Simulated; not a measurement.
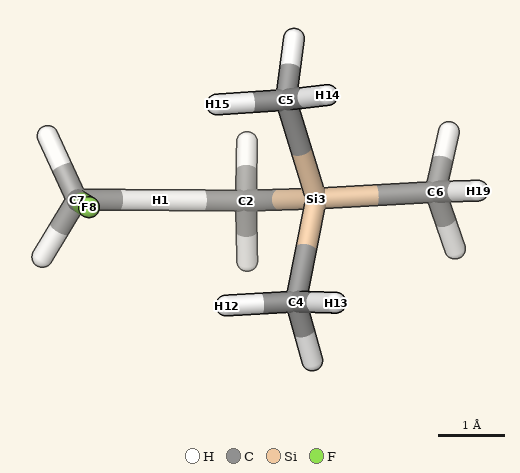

C₅H₁₄FSi (multiplicity 2) (coarse preliminary run), before the saddle-point search. A stick model, seen face on.

The reaction that was planned forms H1–C7 and breaks H1–C2 (atoms numbered from 1 in input order).

These are results of UKS PBE0-D4/def2-SVP, not measurements.

The input:
```yaml
crystal:
  periodic: [false, false, false]
  atoms:
    - {symbol: H, position_ang: [-0.914425, 1.482555, 0.765906]}
    - {symbol: C, position_ang: [-1.428608, 0.221643, 0.460754]}
    - {symbol: Si, position_ang: [0.021828, -0.723148, -0.262040]}
    - {symbol: C, position_ang: [1.349072, -0.898346, 1.059965]}
    - {symbol: C, position_ang: [0.702615, 0.238768, -1.729972]}
    - {symbol: C, position_ang: [-0.545515, -2.430462, -0.832422]}
    - {symbol: C, position_ang: [-0.306426, 2.707713, 1.040122]}
    - {symbol: F, position_ang: [1.012150, 2.546155, 0.785328]}
    - {symbol: H, position_ang: [-2.255583, 0.470045, -0.221412]}
    - {symbol: H, position_ang: [-1.812260, -0.116018, 1.435140]}
    - {symbol: H, position_ang: [0.971576, -1.447387, 1.937566]}
    - {symbol: H, position_ang: [1.684773, 0.096075, 1.392727]}
    - {symbol: H, position_ang: [2.225843, -1.442662, 0.674242]}
    - {symbol: H, position_ang: [1.537494, -0.301258, -2.204461]}
    - {symbol: H, position_ang: [1.075723, 1.220699, -1.400703]}
    - {symbol: H, position_ang: [-0.071169, 0.401433, -2.497361]}
    - {symbol: H, position_ang: [-1.325608, -2.351920, -1.606275]}
    - {symbol: H, position_ang: [-0.958894, -3.014700, 0.004954]}
    - {symbol: H, position_ang: [0.296548, -3.000077, -1.258699]}
    - {symbol: H, position_ang: [-0.766557, 3.432235, 0.350916]}
    - {symbol: H, position_ang: [-0.492679, 2.908759, 2.105926]}
basis:
  gaussian: {orbitals: def2-SVP}
magnetization: {spin_polarized: true, initial_magnetization: 1}
hamiltonian: {xc: pbe0, dispersion: d4}
saddle:
  f_tol: 0.04
  max_steps: 70
  order_check: false
  mode_guess:
    - [0.8043, 1.7818, 0.4152]
    - [-0.3685, -0.9036, -0.2187]
    - [0.0000, 0.0000, 0.0000]
    - [0.0000, 0.0000, 0.0000]
    - [0.0000, 0.0000, 0.0000]
    - [0.0000, 0.0000, 0.0000]
    - [-0.4359, -0.8783, -0.1966]
    - [0.0000, 0.0000, 0.0000]
    - [0.0000, 0.0000, 0.0000]
    - [0.0000, 0.0000, 0.0000]
    - [0.0000, 0.0000, 0.0000]
    - [0.0000, 0.0000, 0.0000]
    - [0.0000, 0.0000, 0.0000]
    - [0.0000, 0.0000, 0.0000]
    - [0.0000, 0.0000, 0.0000]
    - [0.0000, 0.0000, 0.0000]
    - [0.0000, 0.0000, 0.0000]
    - [0.0000, 0.0000, 0.0000]
    - [0.0000, 0.0000, 0.0000]
    - [0.0000, 0.0000, 0.0000]
    - [0.0000, 0.0000, 0.0000]
```

> What does the optimiser find from here?

The atom that moves furthest after the best rigid fit is H21 (0.15 Å). By element the largest moves are H 0.15 Å, C 0.07 Å, F 0.04 Å, Si 0.02 Å. Some distances before and after: H1–C2 1.395 → 1.344 Å, H1–C7 1.395 → 1.360 Å. The search converged after 9 steps with a largest force component of 0.017 eV/Å and a curvature of −15.20 eV/Å² along the mode that it followed. The run took about 60 s of wall time on a shared GPU.

The structure at the end:

```xyz
21

H    -0.9112    1.4704    0.7683
C    -1.4121    0.2717    0.4249
Si    0.0286   -0.7058   -0.2758
C     1.3550   -0.8666    1.0499
C     0.7190    0.2154   -1.7649
C    -0.5552   -2.4211   -0.8033
C    -0.3286    2.6564    1.0884
F     0.9786    2.5363    0.7596
H    -2.2130    0.5401   -0.2808
H    -1.8376   -0.0911    1.3730
H     0.9704   -1.3850    1.9428
H     1.7087    0.1304    1.3549
H     2.2213   -1.4364    0.6777
H     1.5669   -0.3289   -2.2105
H     1.0756    1.2121   -1.4622
H    -0.0457    0.3450   -2.5475
H    -1.3372   -2.3560   -1.5764
H    -0.9704   -2.9807    0.0499
H     0.2807   -3.0085   -1.2175
H    -0.8309    3.4203    0.4763
H    -0.4629    2.7819    2.1732
```

The end point in the same view:

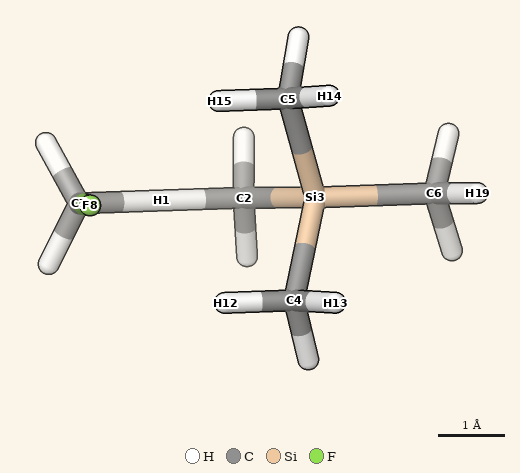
